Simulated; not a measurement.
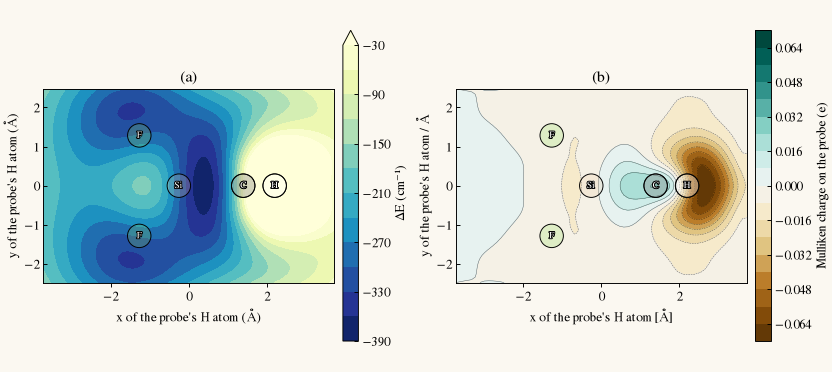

C₂H₂F₂Si (SMILES F[Si]1(F)C=C1) with the probe H2O. 
- The probe is moved over a plane parallel to the molecule's main plane, 3.14 Å above it.
- First axis: x of the probe's H atom. Second axis: y of the probe's H atom.
- Nothing is relaxed (molecule and probe rigid, the probe upright with H nearest the plane).
- Grid: 13 × 9 points.
- Energies are in cm⁻¹, from molecule and probe far apart, each relaxed in its own basis (no counterpoise correction).
- Theory: RKS PBE-D4/def2-SVPD.

Panel (a) is the energy and panel (b) the computed Mulliken charge on the probe on the same grid.

Drawn: filled contours, labelled circles for the molecule's atoms, projected on the plane, one colour for all values above the top of the scale. Between grid points the surface is interpolated.

How does the Mulliken charge on the probe vary over the map, and what is it at the lowest grid point?

Leaving out the highest fifth of the energies, it runs from −0.01 e at x of the probe's H atom = 2.48 Å, y of the probe's H atom = −1.86 Å to 0.02 e at x of the probe's H atom = 1.24 Å, y of the probe's H atom = 0.00 Å. At the lowest grid point, x of the probe's H atom = 0.62 Å, y of the probe's H atom = 0.00 Å, it is 0.02 e.

| y of the probe's H atom ↓, x of the probe's H atom → | −3.72 | −3.10 | −2.48 | −1.86 | −1.24 | −0.62 | 0.00 | 0.62 | 1.24 | 1.86 | 2.48 | 3.10 | 3.72 |
| --- | --- | --- | --- | --- | --- | --- | --- | --- | --- | --- | --- | --- | --- |
| 2.48 | 0.00 | 0.00 | 0.00 | 0.00 | 0.00 | 0.00 | 0.00 | 0.00 | 0.00 | −0.01 | −0.01 | 0.00 | 0.00 |
| 1.86 | 0.00 | 0.00 | 0.00 | 0.00 | −0.01 | −0.01 | −0.01 | 0.00 | −0.01 | −0.01 | −0.01 | −0.01 | 0.00 |
| 1.24 | 0.00 | 0.00 | 0.00 | 0.00 | −0.01 | −0.01 | −0.01 | 0.00 | −0.01 | −0.02 | −0.03 | −0.01 | −0.01 |
| 0.62 | 0.00 | 0.00 | 0.00 | 0.00 | −0.01 | −0.01 | 0.00 | 0.01 | 0.00 | −0.03 | −0.06 | −0.04 | −0.01 |
| 0.00 | 0.00 | 0.00 | 0.00 | 0.00 | −0.01 | −0.01 | 0.00 | 0.02 | 0.02 | 0.01 | −0.06 | −0.05 | −0.01 |
| −0.62 | 0.00 | 0.00 | 0.00 | 0.00 | −0.01 | −0.01 | 0.00 | 0.01 | 0.00 | −0.03 | −0.06 | −0.04 | −0.01 |
| −1.24 | 0.00 | 0.00 | 0.00 | 0.00 | −0.01 | −0.01 | −0.01 | 0.00 | −0.01 | −0.02 | −0.03 | −0.01 | −0.01 |
| −1.86 | 0.00 | 0.00 | 0.00 | 0.00 | −0.01 | −0.01 | −0.01 | 0.00 | −0.01 | −0.01 | −0.01 | −0.01 | 0.00 |
| −2.48 | 0.00 | 0.00 | 0.00 | 0.00 | 0.00 | 0.00 | 0.00 | 0.00 | 0.00 | −0.01 | −0.01 | 0.00 | 0.00 |

Timing: the run behind this (10 atoms in its input) took 14 min of wall time on one thread of Arm Neoverse V1. The command was `dft run input.yaml --threads 1 --pin off --max-ram 2560MiB --backend cpu --events-out ev --progress --plain --runs-dir out`. The host was shared, so the time is rough. The program was a development build.
